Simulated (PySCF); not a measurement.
**C6H8: density, localisation and related maps**

```xyz
14

C     3.0156   -0.3264    0.2233
C     2.0842    0.4442    0.1022
C     1.0140    1.3734   -0.0329
C    -0.2654    1.0358   -0.2789
C    -0.7938   -0.3506   -0.4353
C    -1.8264   -0.7085    0.6314
H     3.8373   -1.0091    0.3307
H     1.2763    2.4318    0.0714
H    -0.9947    1.8510   -0.3539
H     0.0410   -1.0680   -0.4148
H    -1.2614   -0.4379   -1.4326
H    -2.6825   -0.0157    0.6126
H    -2.2168   -1.7255    0.4765
H    -1.3842   -0.6644    1.6382
```

Geometry: PBE0-D3(BJ)/def2-SVP.

Method: wB97X-D/def2-SVPD, SCF density, in a tetrahydrofuran solvent model in PySCF.

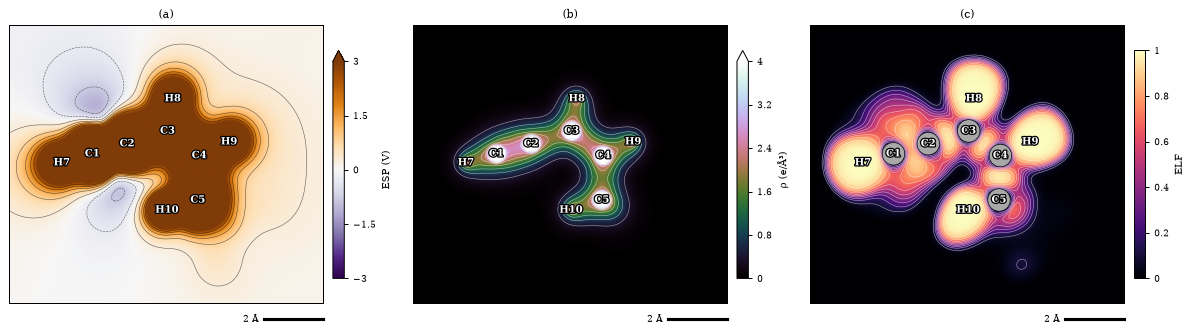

Figure 1. (a) electrostatic potential; (b) total electron density; (c) electron localisation function on the plane of atoms C5, C4 and H9. Grey discs cover the atomic cores in the ELF map.

### What does the map show?

- The plane passes through C and H nuclei.
- C–C (1.21 Å): the density is about 2.6 e/Å³ at the midpoint; the ELF peaks at about 0.85 between the atoms (a short, multiple covalent bond).
- C–H (1.07 Å): the density is about 2 e/Å³ at the midpoint; the ELF climbs to about 1 towards the hydrogen, as it does in any bond to H; an ordinary covalent bond to hydrogen.
- C–C (1.35 Å): ρ is about 2.2 e/Å³ halfway; the ELF peaks at about 0.95 between the atoms: localised, covalent bonding.
- In this plane, outside the dense part of the molecule, the potential is most negative (−1.1 V) near C1.

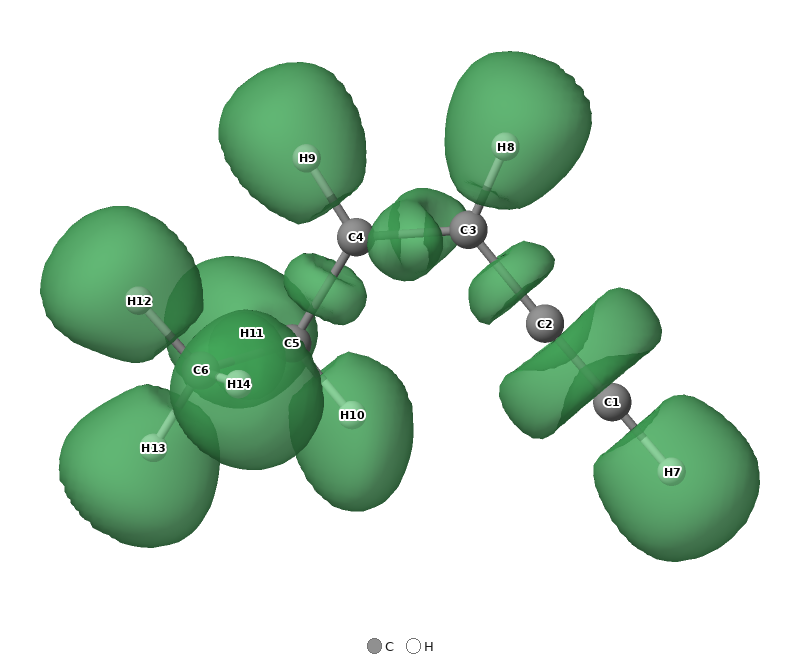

Figure 2. Isosurface of the electron localisation function at 0.75 (green), seen across its widest extent. Core shells and regions of very low density are left out.

### Where are the electrons localised?

The surface consists of five regions between bonded C–C atoms (shared pairs) and eight regions around hydrogen nuclei.

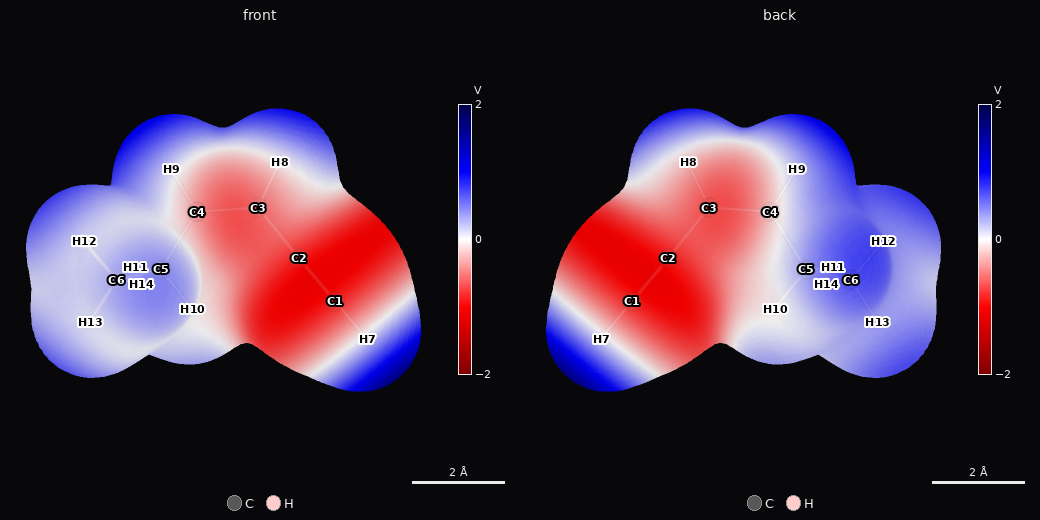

Figure 3. The molecular electrostatic potential painted on the density surface at 0.002 e/bohr³, seen from the front and from behind; red is negative and blue positive.

### Where is the surface potential most negative and most positive?

The most negative region (about −1.1 V) lies over C1 and C2, the most positive (about +1.6 V) over H7.

The TDDFT wB97X-D/def2-SVPD run behind this (14 atoms in its input) took 24 s on one thread of Arm Neoverse V2, with a peak memory of 0.87 GiB. The host was shared with other jobs, which can slow a run.
